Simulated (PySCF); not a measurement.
## C$_{5}$HClFNS: NMR shielding calculation

System: C$_{5}$HClFNS, SMILES N#Cc1c(Cl)csc1F.
Method: common gauge origin r2SCAN/pcSseg-1 NMR shielding, non-relativistic, gas phase (PySCF 2.14.0).

Some settings of this run were made unusual or wrong on purpose. The geometry comes from this level: GFN2-xTB. Figures and captions count atoms from 1; the log counts them from 0 in places.

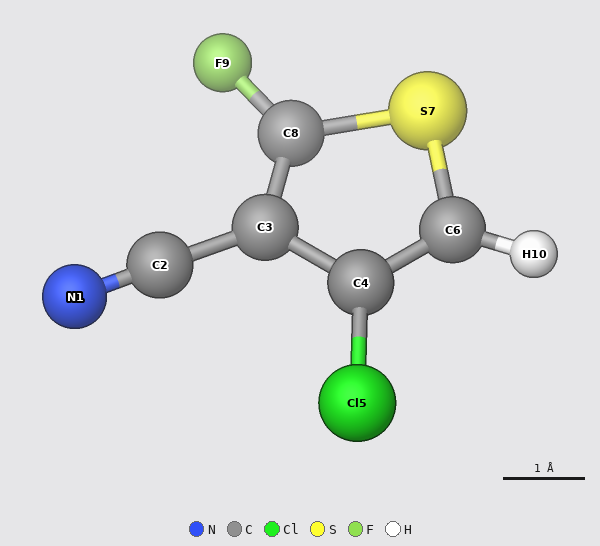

The structure as given in the input (ball-and-stick view, seen at an oblique angle; atoms are numbered from 1 in the order of the input).

### What the run reported

```csv
quantity,value
outcome,converged
total energy,−1203.758047 hartree
HOMO,−6.81 eV
LUMO,−2.53 eV
dipole moment,4.89 D
"isotropic shielding, N",−55.7 ppm
"isotropic shielding, C",124.0 to 202.0 ppm
"isotropic shielding, Cl",792.6 ppm
"isotropic shielding, S",391.0 ppm
"isotropic shielding, F",271.7 ppm
hardware,"1 CPU thread, shared host"
wall time,44 s
peak memory,0.61 GiB
```

Some settings of this run were drawn to be unusual or wrong; see gauge = [0, 0, 0]. It converged; results that depend on the unusual settings are not reference values.

### Input
```
{"job": {"kind": "nmr", "xc": "r2SCAN", "basis": "pcSseg-1", "pop": false, "gauge": [0, 0, 0], "scf": {"max_cycle": 77}}, "charge": 0, "multiplicity": 1}
N     -2.606442     1.690654     0.376044
C     -1.704863     0.997917     0.242022
C     -0.585367     0.160714     0.075742
C      0.760404     0.629367    -0.066448
Cl     1.163968     2.292787    -0.047234
C      1.661639    -0.374007    -0.215402
S      0.924109    -1.931417    -0.191056
C     -0.623558    -1.207300     0.023296
F     -1.702738    -1.967887     0.119740
H      2.721731    -0.286174    -0.339232
```

The first line tells a small driver script what to run in PySCF; the rest is the geometry in Å.

Launched with:
```bash
OMP_NUM_THREADS=1 python <driver script> task.json out
```

### Output
```
final grid: 107504 points
cycle   1  E = -1203.6742916933  dE =  1.645e+00  |g| = 6.156e-01  |ddm| = 3.784e+00
cycle   2  E = -1203.2110830751  dE =  4.632e-01  |g| = 1.480e+00  |ddm| = 2.340e+00
cycle   3  E = -1203.7384292553  dE = -5.273e-01  |g| = 2.917e-01  |ddm| = 1.790e+00
cycle   4  E = -1203.7558758450  dE = -1.745e-02  |g| = 9.778e-02  |ddm| = 3.459e-01
cycle   5  E = -1203.7574584397  dE = -1.583e-03  |g| = 4.649e-02  |ddm| = 1.386e-01
cycle   6  E = -1203.7579798975  dE = -5.215e-04  |g| = 1.697e-02  |ddm| = 6.313e-02
cycle   7  E = -1203.7580440237  dE = -6.413e-05  |g| = 3.485e-03  |ddm| = 2.076e-02
cycle   8  E = -1203.7580463901  dE = -2.366e-06  |g| = 1.671e-03  |ddm| = 5.204e-03
cycle   9  E = -1203.7580470560  dE = -6.659e-07  |g| = 4.853e-04  |ddm| = 2.024e-03
cycle  10  E = -1203.7580471136  dE = -5.761e-08  |g| = 1.700e-04  |ddm| = 6.759e-04
cycle  11  E = -1203.7580471198  dE = -6.230e-09  |g| = 6.418e-05  |ddm| = 2.302e-04
cycle  12  E = -1203.7580471209  dE = -1.064e-09  |g| = 1.210e-05  |ddm| = 8.088e-05
cycle  13  E = -1203.7580471209  dE = -3.433e-11  |g| = 5.770e-06  |ddm| = 2.110e-05
converged SCF energy = -1203.7580471209

GIAO shielding tensors (ppm)
atom      isotropic    diamagn.    paramagn.     s11        s22        s33       span
  0 N      -55.689     289.554    -345.243   -228.981   -197.686    259.601    488.582
  1 C      155.958     493.642    -337.684     47.444     90.328    330.101    282.657
  2 C      202.032     567.588    -365.557    152.537    163.549    290.009    137.472
  3 C      191.338     567.286    -375.948     57.375    217.602    299.036    241.660
  4 Cl     792.588    1184.326    -391.738    602.306    774.629   1000.828    398.522
  5 C      158.987     441.258    -282.271     42.441    184.919    249.602    207.160
  6 S      391.043    1127.847    -736.804    277.020    438.293    457.817    180.797
  7 C      124.024     552.367    -428.343     56.048     94.202    221.822    165.775
  8 F      271.664     497.509    -225.845    169.824    259.900    385.268    215.444
  9 H       35.705      -0.441      36.146    -22.342     39.294     90.163    112.504
```

Hardware: one thread of Arm Neoverse N1. The machine was shared with other jobs.
